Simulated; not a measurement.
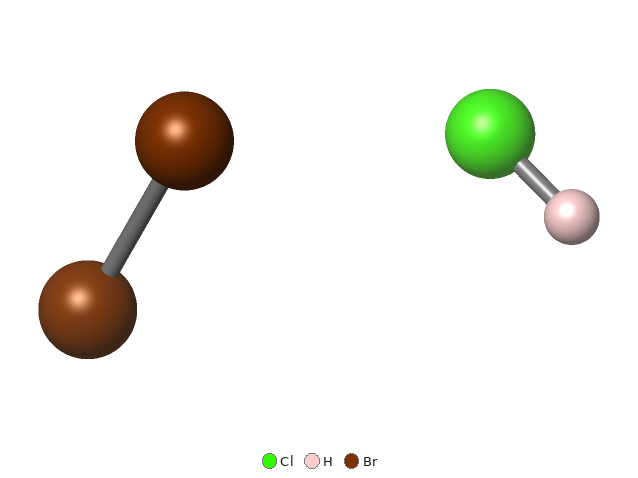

The computed structure is the end point of a PBE-D4/def2-SVP optimisation. No frequency run is at hand to confirm it as a minimum. Properties computed with RKS PBE-D4/def2-SVP.

Estimate the dipole moment.

Answer. 1.35 D.

Timing: the run behind this (4 atoms in its input) took 2.6 s of wall time on 4 threads of Arm Neoverse N1. The host was shared, and the program was a development build.
